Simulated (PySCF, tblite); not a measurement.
**C₄H₁₁BGeO: geometry, infrared bands and NMR shifts**

What infrared bands and NMR shifts should C₄H₁₁BGeO (`C=C(C)[BH][GeH2][O]C`) show?

Computed with tblite 0.8.0 and PySCF 2.14.0, with density-fitted response routines of our own, on a single molecule in the gas phase. Atoms count from 0, in the outputs and in this text.

### Step 1. Starting geometry

18 atoms, charge 0, multiplicity 1; geometry from: force field or distance geometry start.

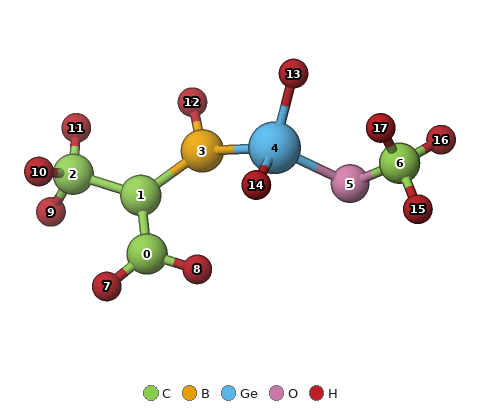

As it starts; carbon green, boron amber, germanium blue, oxygen pink, hydrogen red, atoms numbered.

### Step 2. Optimising the geometry with GFN2-xTB

What the job is given:

```
{"job": {"kind": "relax", "xc": "GFN2-xTB", "basis": "xTB"}, "charge": 0, "multiplicity": 1}
C     -1.780600     0.170300     1.223400
C     -1.827100    -0.376100     0.011300
C     -3.122400    -0.349800    -0.695700
B     -0.566700    -1.034100    -0.638100
Ge     1.203800    -0.110600    -0.339100
O      2.307800    -1.139100     0.636900
C      3.580300    -0.565400     0.478300
H     -2.607700     0.640900     1.718100
H     -0.819500     0.138400     1.742900
H     -3.898600    -0.896800    -0.078500
H     -3.520800     0.664000    -0.840200
H     -3.039700    -0.938600    -1.628600
H     -0.727300    -1.575900    -1.670000
H      1.965400     0.103700    -1.709600
H      1.070300     1.241300     0.391800
H      3.891100    -0.137700     1.488200
H      4.302100    -1.353600     0.150200
H      3.580900     0.260700    -0.253200
```

Run with:

```console
$ OMP_NUM_THREADS=1 python probes_run.py task.json out
```

One launch serves the whole session: the jobs run in the order shown.

What it wrote:

```text
step      E/eV     max force
  0    -580.35346    2.102
  1    -580.53790    0.882
  2    -580.63064    0.628
  3    -580.69614    0.658
  4    -580.74863    0.631
  5    -580.77560    0.472
  6    -580.79492    0.313
  7    -580.81069    0.303
  8    -580.82915    0.380
  9    -580.84910    0.413
 10    -580.86754    0.318
 11    -580.88229    0.286
 12    -580.89452    0.253
 13    -580.90595    0.319
 14    -580.91692    0.288
 15    -580.92586    0.269
 16    -580.93209    0.204
 17    -580.93666    0.151
 18    -580.94119    0.170
 19    -580.94635    0.161
 20    -580.95141    0.157
 21    -580.95539    0.142
 22    -580.95847    0.180
 23    -580.96173    0.196
 24    -580.96513    0.145
 25    -580.96771    0.116
 26    -580.96951    0.090
 27    -580.97121    0.098
 28    -580.97336    0.117
 29    -580.97601    0.118
 30    -580.97855    0.119
 31    -580.98071    0.094
 32    -580.98290    0.111
 33    -580.98543    0.135
 34    -580.98809    0.136
 35    -580.99055    0.134
 36    -580.99261    0.110
 37    -580.99435    0.093
 38    -580.99580    0.098
 39    -580.99692    0.091
 40    -580.99775    0.075
 41    -580.99858    0.089
 42    -580.99946    0.064
 43    -581.00047    0.076
 44    -581.00117    0.081
 45    -581.00199    0.063
 46    -581.00258    0.059
 47    -581.00311    0.062
 48    -581.00370    0.068
 49    -581.00458    0.094
 50    -581.00576    0.100
 51    -581.00708    0.089
 52    -581.00827    0.085
 53    -581.00938    0.087
 54    -581.01065    0.098
 55    -581.01236    0.115
 56    -581.01439    0.121
 57    -581.01641    0.108
 58    -581.01841    0.100
 59    -581.02054    0.123
 60    -581.02282    0.197
 61    -581.02551    0.198
 62    -581.02857    0.131
 63    -581.03130    0.121
 64    -581.03357    0.146
 65    -581.03686    0.208
 66    -581.03916    0.208
 67    -581.04030    0.291
 68    -581.04391    0.135
 69    -581.04601    0.110
 70    -581.04824    0.102
 71    -581.05034    0.130
 72    -581.05310    0.120
 73    -581.05482    0.136
 74    -581.05779    0.081
 75    -581.05914    0.082
 76    -581.06094    0.075
 77    -581.06184    0.074
 78    -581.06313    0.067
 79    -581.06385    0.060
 80    -581.06483    0.067
 81    -581.06596    0.079
 82    -581.06715    0.080
 83    -581.06820    0.067
 84    -581.06926    0.075
 85    -581.07042    0.080
 86    -581.07132    0.078
 87    -581.07173    0.083
 88    -581.07222    0.040
 89    -581.07257    0.037
 90    -581.07304    0.056
 91    -581.07378    0.067
 92    -581.07468    0.072
 93    -581.07577    0.080
 94    -581.07703    0.079
 95    -581.07831    0.071
 96    -581.07938    0.067
 97    -581.08020    0.066
 98    -581.08088    0.060
 99    -581.08102    0.093
100    -581.08167    0.051
101    -581.08204    0.043
102    -581.08275    0.044
103    -581.08343    0.055
104    -581.08444    0.073
105    -581.08530    0.096
106    -581.08648    0.081
107    -581.08731    0.061
108    -581.08820    0.046
109    -581.08876    0.043
110    -581.08904    0.030
111    -581.08915    0.031
112    -581.08928    0.022
113    -581.08939    0.021
114    -581.08953    0.024
115    -581.08962    0.021
116    -581.08971    0.022
117    -581.08979    0.021
118    -581.08989    0.023
119    -581.08999    0.025
120    -581.09008    0.018
121    -581.09017    0.019
122    -581.09028    0.021
123    -581.09041    0.026
124    -581.09055    0.028
125    -581.09066    0.020
126    -581.09074    0.019
127    -581.09081    0.018
128    -581.09090    0.020
129    -581.09103    0.026
130    -581.09118    0.027
131    -581.09133    0.026
132    -581.09145    0.029
133    -581.09159    0.029
134    -581.09174    0.047
135    -581.09191    0.050
136    -581.09208    0.039
137    -581.09222    0.018
138    -581.09229    0.014
139    -581.09232    0.013
140    -581.09234    0.012
141    -581.09237    0.010
```

The steps of the relaxation: (not every step is listed)

```
step  energy from step 0 (eV)  largest force (eV/Å)
   0                   0.0000                2.1022
   1                  -0.1844                0.8818
   2                  -0.2772                0.6278
   3                  -0.3427                0.6580
   4                  -0.3952                0.6315
   5                  -0.4221                0.4719
   6                  -0.4415                0.3126
   7                  -0.4572                0.3033
   8                  -0.4757                0.3805
  20                  -0.5979                0.1568
  32                  -0.6294                0.1115
  44                  -0.6477                0.0814
  56                  -0.6609                0.1213
  68                  -0.6904                0.1349
  80                  -0.7114                0.0667
  92                  -0.7212                0.0719
 104                  -0.7310                0.0734
 116                  -0.7362                0.0219
 128                  -0.7374                0.0203
 136                  -0.7386                0.0389
 137                  -0.7388                0.0177
 138                  -0.7388                0.0136
 139                  -0.7389                0.0126
 140                  -0.7389                0.0115
 141                  -0.7389                0.0099
```

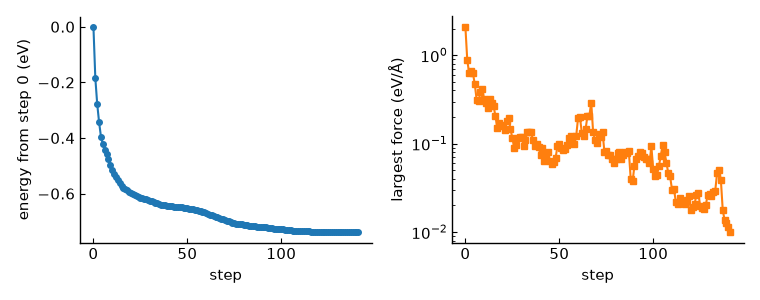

Energy and force, step by step.

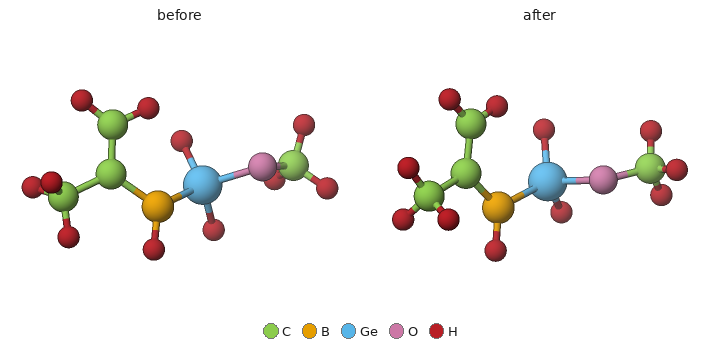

The geometry before (left) and after (right).

Distances of close pairs at the start and the end, largest changes first:

```
   bond  before (Å)  after (Å)  change (Å)
Ge4–H13       1.582      1.529      -0.054
 C6–H15       1.140      1.094      -0.046
  C2–H9       1.133      1.088      -0.045
  C1–C2       1.476      1.507      +0.031
 C6–H16       1.118      1.092      -0.026
  C1–B3       1.563      1.541      -0.022
 C2–H11       1.106      1.089      -0.018
  C0–H8       1.093      1.079      -0.014
```

The next job starts from the end point, and lists it.

### Step 3. Vibrational analysis with GFN2-xTB

What the job is given:

```
{"job": {"kind": "ir", "xc": "GFN2-xTB", "basis": "xTB"}, "charge": 0, "multiplicity": 1}
C     -1.691684     0.241966     1.195864
C     -1.797677    -0.235416    -0.051908
C     -3.111508    -0.809079    -0.515179
B     -0.590468    -0.251409    -1.010306
Ge     1.209281     0.530575    -0.521175
O      2.045451    -0.912769     0.134120
C      3.400056    -0.919174     0.506915
H     -2.515810     0.225607     1.894714
H     -0.765272     0.657630     1.561794
H     -3.881701    -0.720767     0.247886
H     -3.446885    -0.294021    -1.413684
H     -2.985891    -1.860221    -0.768802
H     -0.698217    -0.775553    -2.051055
H      2.146276     1.062467    -1.605791
H      1.388272     1.609460     0.552945
H      3.604970    -0.194131     1.299438
H      3.631031    -1.920828     0.874748
H      4.051016    -0.692778    -0.342181
```

What it wrote:

```text
mode    cm-1     km/mol
  1      10.4      0.22
  2      26.4      0.05
  3      80.8      3.88
  4      99.5      2.18
  5     108.0      1.16
  6     127.6      0.16
  7     160.7      0.24
  8     221.8      5.19
  9     274.6      2.12
 10     316.8      2.29
 11     394.7     48.68
 12     461.1    124.24
 13     467.4     24.62
 14     589.8     17.05
 15     600.5     18.21
 16     629.3      8.65
 17     683.4    116.55
 18     713.1    127.70
 19     868.3      7.95
 20     900.7    346.00
 21     922.8     44.99
 22     973.9     13.55
 23     992.3     19.14
 24    1033.8      2.42
 25    1055.8    145.69
 26    1059.4     15.46
 27    1134.4      3.38
 28    1142.9     19.49
 29    1270.0     21.59
 30    1390.7      7.18
 31    1405.3     10.59
 32    1416.8      3.01
 33    1476.7      5.98
 34    1483.1      3.52
 35    1487.2      5.97
 36    1493.1      1.05
 37    1629.0     43.93
 38    1768.4    438.68
 39    1821.4    689.44
 40    2642.8    104.21
 41    2920.9     53.79
 42    2936.3     47.39
 43    2968.3     47.89
 44    3016.0     22.04
 45    3028.2     18.73
 46    3031.6     31.72
 47    3062.2     17.42
 48    3090.2     43.59
```

Which atoms move in the most intense modes:

```csv
cm⁻¹,km/mol,atoms
461,124.2,"O5 57 %, Ge4 20 %"
683,116.5,"H12 20 %, H8 17 %, B3 15 %, H14 14 %"
713,127.7,"H13 33 %, H14 26 %, H12 12 %, B3 12 %"
901,346.0,"H14 47 %, H13 46 %"
1056,145.7,"O5 36 %, C6 35 %"
1768,438.7,"H14 78 %, H13 21 %"
1821,689.4,"H13 78 %, H14 20 %"
2643,104.2,H12 92 %
```

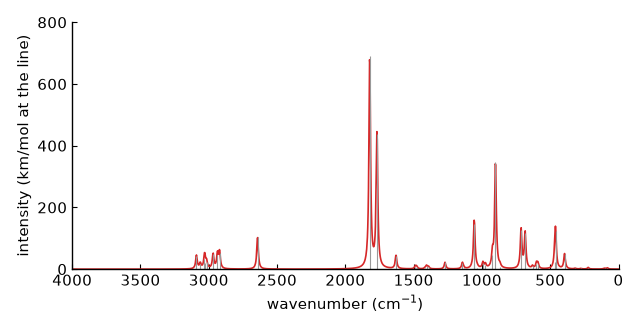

The infrared spectrum from these modes, unscaled. Lines are broadened to a width of 14 cm⁻¹ (Lorentzian).

### Step 4. Nuclear shieldings: PBE0/pcSseg-1

The job, as its differences from that of step 3:

```diff
@@ -1,2 +1,2 @@
-{"job": {"kind": "ir", "xc": "GFN2-xTB", "basis": "xTB"}, "charge": 0, "multiplicity": 1}
+{"job": {"kind": "nmr", "xc": "PBE0", "basis": "pcSseg-1"}, "charge": 0, "multiplicity": 1}
 C     -1.691684     0.241966     1.195864
```

With the program's defaults for keys left out, this is: GIAO PBE0/pcSseg-1 NMR shielding, non-relativistic, gas phase.

What it wrote:

```text
coarse grid: 65688 points
cycle   1  E = -2335.1036564878  dE = -7.950e-02  |g| = 1.112e+00  |ddm| = 3.719e+00
cycle   2  E = -2334.8157801001  dE =  2.879e-01  |g| = 1.619e+00  |ddm| = 1.917e+00
cycle   3  E = -2335.2339903176  dE = -4.182e-01  |g| = 2.980e-01  |ddm| = 1.516e+00
cycle   4  E = -2335.2492985281  dE = -1.531e-02  |g| = 7.481e-02  |ddm| = 2.269e-01
cycle   5  E = -2335.2499495603  dE = -6.510e-04  |g| = 1.401e-02  |ddm| = 6.152e-02
cycle   6  E = -2335.2499887084  dE = -3.915e-05  |g| = 4.012e-03  |ddm| = 1.667e-02
cycle   7  E = -2335.2499926850  dE = -3.977e-06  |g| = 7.677e-04  |ddm| = 3.736e-03
final grid: 139384 points
cycle   8  E = -2335.2499749579  dE = -2.931e-08  |g| = 8.958e-04  |ddm| = 2.299e-03
cycle   9  E = -2335.2499748041  dE =  1.538e-07  |g| = 1.225e-03  |ddm| = 1.596e-03
cycle  10  E = -2335.2499751216  dE = -3.174e-07  |g| = 1.875e-04  |ddm| = 9.767e-04
cycle  11  E = -2335.2499751303  dE = -8.714e-09  |g| = 2.002e-05  |ddm| = 1.597e-04
cycle  12  E = -2335.2499751304  dE = -9.322e-11  |g| = 5.430e-06  |ddm| = 2.535e-05
converged SCF energy = -2335.2499751304

GIAO shielding tensors (ppm)
atom      isotropic    diamagn.    paramagn.     s11        s22        s33       span
  0 C       24.694     257.444    -232.750    -81.608     17.358    138.332    219.940
  1 C       23.165     261.325    -238.160    -96.939    -17.272    183.706    280.645
  2 C      157.102     244.955     -87.853    135.835    151.798    183.672     47.836
  3 B       14.930     194.616    -179.685    -56.762    -21.235    122.789    179.551
  4 Ge    1417.555    2758.852   -1341.296   1286.587   1348.400   1617.679    331.092
  5 O      363.309     404.850     -41.541    318.924    376.397    394.605     75.681
  6 C      126.702     239.758    -113.056     95.780     98.993    185.333     89.553
  7 H       24.556      31.604      -7.048     21.450     24.570     27.648      6.198
  8 H       24.689      34.781     -10.092     22.526     22.956     28.584      6.058
  9 H       29.738      28.272       1.466     25.894     29.085     34.237      8.343
 10 H       29.243      27.650       1.593     25.834     27.693     34.201      8.367
 11 H       29.118      28.159       0.959     25.795     27.550     34.010      8.216
 12 H       23.337      31.977      -8.640     15.288     25.541     29.182     13.894
 13 H       26.621      30.437      -3.815     20.943     22.133     36.788     15.845
 14 H       26.570      31.515      -4.946     21.602     21.883     36.224     14.622
 15 H       28.193      28.558      -0.366     24.053     25.529     34.995     10.942
 16 H       27.708      27.847      -0.139     23.342     24.912     34.868     11.526
 17 H       28.183      27.555       0.629     24.069     25.485     34.997     10.928
```

It took 85 s on 1 thread of Arm Neoverse N1, shared host; peak memory 1 GiB.

Shifts follow as δ = σ(reference) − σ, with reference shieldings (ppm) from runs at the same level and on the same kind of geometry: 1H TMS 31.72, 13C TMS 186.9, 17O H2O 336.1, 11B BF3·OEt2 100.1, 73Ge GeMe4 1331. The references are single molecules in the gas phase, so shifts against H2O, NH3, PH3, H3PO4 or CFCl3 are not on the usual liquid scales and can be off by tens of ppm. Atoms listed in one row are averaged.

| atoms | environment | σ (ppm) | δ (ppm) |
| --- | --- | --- | --- |
| C1 | fully substituted alkene carbon | 23.2 | 163.8 |
| C0 | terminal =CH2 carbon | 24.7 | 162.2 |
| C6 | methyl carbon bonded to O | 126.7 | 60.2 |
| C2 | allylic methyl carbon | 157.1 | 29.8 |
| H12 | hydrogen on a boron bonded to C, Ge | 23.34 | 8.38 |
| H7 | hydrogen on a terminal =CH2 carbon | 24.56 | 7.16 |
| H8 | hydrogen on a terminal =CH2 carbon | 24.69 | 7.03 |
| H13, H14 | hydrogen on a germanium bonded to B, O | 26.60 | 5.12 |
| H15, H16, H17 | hydrogen on a methyl carbon bonded to O | 28.03 | 3.69 |
| H9, H10, H11 | hydrogen on an allylic methyl carbon | 29.37 | 2.35 |
| B3 | boron bonded to C, Ge, H | 14.9 | 85.1 |
| Ge4 | germanium bonded to B, O, 2 H | 1418 | -87 |
| O5 | oxygen bonded to C, Ge | 363.3 | -27.2 |

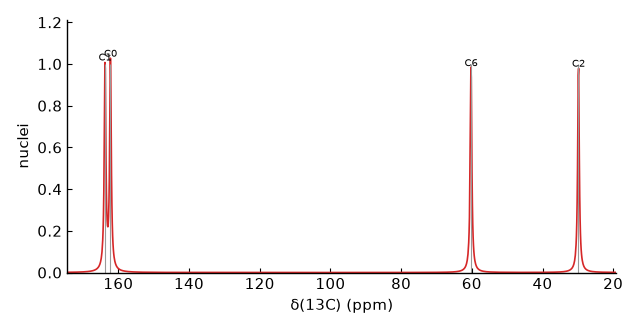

13C lines at the computed shifts, without couplings. Lines are broadened to a width of 0.54 ppm (Lorentzian).

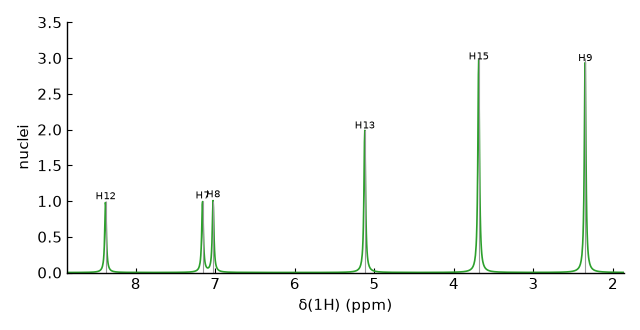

1H lines at the computed shifts, without couplings. Lines are broadened to a width of 0.02 ppm (Lorentzian).

Charges from the same density, by scheme (e):

```csv
atoms,Mulliken,IAO,Hirshfeld,ESP fit
C0,-0.05,-0.22,-0.05,-0.52
C1,-0.57,-0.09,-0.06,0.29
C2,-0.18,-0.42,-0.12,-0.52
B3,0.28,-0.09,0.10,0.05
Ge4,0.40,0.70,0.32,0.35
O5,-0.74,-0.62,-0.26,-0.38
C6,0.00,-0.19,-0.05,-0.13
```

IAO charges:

C0 -0.22; C1 -0.09; C2 -0.42; B3 -0.09; Ge4 0.70; O5 -0.62; C6 -0.19; H7 0.15; H8 0.15; H9 0.14; H10 0.15; H11 0.15; H12 0.03; H13 -0.11; H14 -0.12; H15 0.12; H16 0.15; H17 0.12

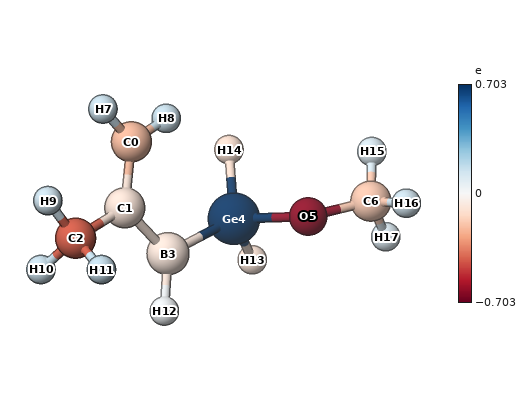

IAO charges, as colours on the atoms.

Mayer bond orders: C0–C1 1.88, C1–C2 1.04, C1–B3 1.00, B3–Ge4 0.95, Ge4–O5 0.79, O5–C6 0.93.

The fields below are evaluated on a grid from the run's orbitals.

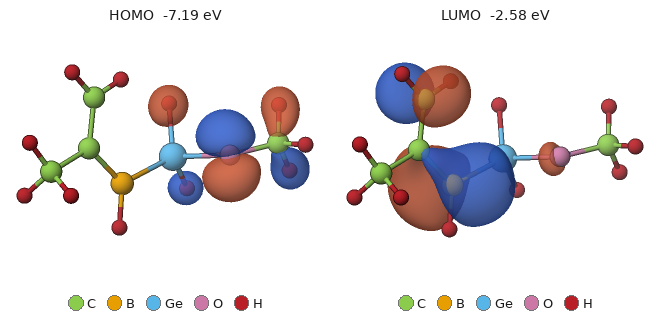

PBE0/pcSseg-1 orbitals near the gap, drawn at the value that encloses 70 % of each; the two colours are the two signs.

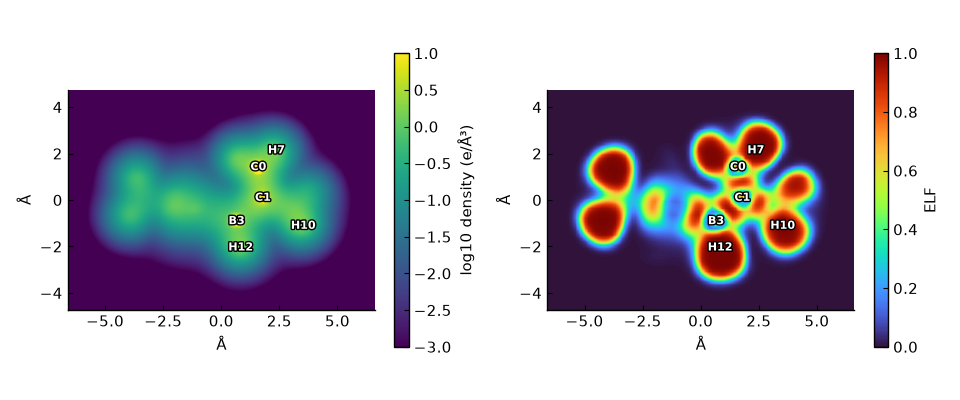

Density (left) and ELF (right) in a plane through or near 6 of the atoms.

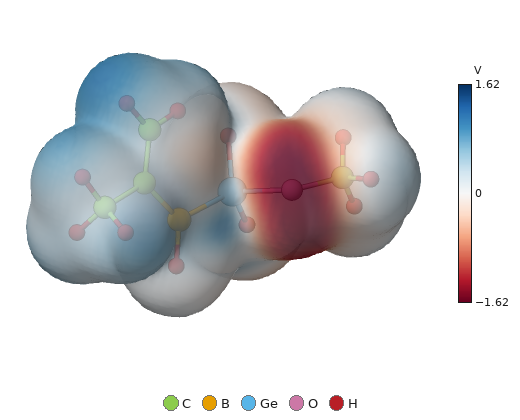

Electrostatic potential on the surface of density 0.002 e/bohr³; red is low, blue high. It runs from -1.62 V near O5 to 1.22 V near B3.

### Step 5. What came out

| quantity | value |
| --- | --- |
| strongest single infrared mode (GFN2-xTB) | 1821 cm⁻¹, 689 km/mol |
| zero-point energy (GFN2-xTB) | 84.9 kcal/mol |
| 13C shifts against TMS (PBE0/pcSseg-1) | 163.8, 162.2, 60.2, 29.8 ppm |
| 1H shifts against TMS (PBE0/pcSseg-1, means over atoms taken as alike) | 8.38, 7.16, 7.03, 5.12, 3.69, 2.35 ppm |
| 11B shifts against BF3·OEt2 (PBE0/pcSseg-1) | 85.1 ppm |
| 73Ge shifts against GeMe4 (PBE0/pcSseg-1) | -87 ppm |
| 17O shifts against H2O (PBE0/pcSseg-1) | -27.2 ppm |
| surface potential, least and greatest | -1.62 V and 1.22 V |

**Reading.** Relaxing lowered the energy by 0.739 eV in 141 steps; the close pair that moved most is Ge4–H13, from 1.582 to 1.529 Å. All 48 modes are real, so the xTB geometry is a minimum. The strongest single mode, at 1821 cm⁻¹, moves mainly H13. GFN2-xTB is a fitted tight-binding method: band positions and strengths are rough. Its intensities can rank the bands wrongly. The most deshielded carbon is C1 (fully substituted alkene carbon), at 163.8 ppm: the olefinic region. At PBE0/pcSseg-1: The largest span, 331 ppm, is at Ge4, where the paramagnetic term is -1341 ppm. At PBE0/pcSseg-1, counted by nearest atom on the grid, the HOMO lies on O5 63 %; H14, H15, H17 about 8 % each, the LUMO on B3 46 %; C0 19 %. Spin-orbit coupling is left out, which matters for shieldings and couplings at and beside the heavy atoms.
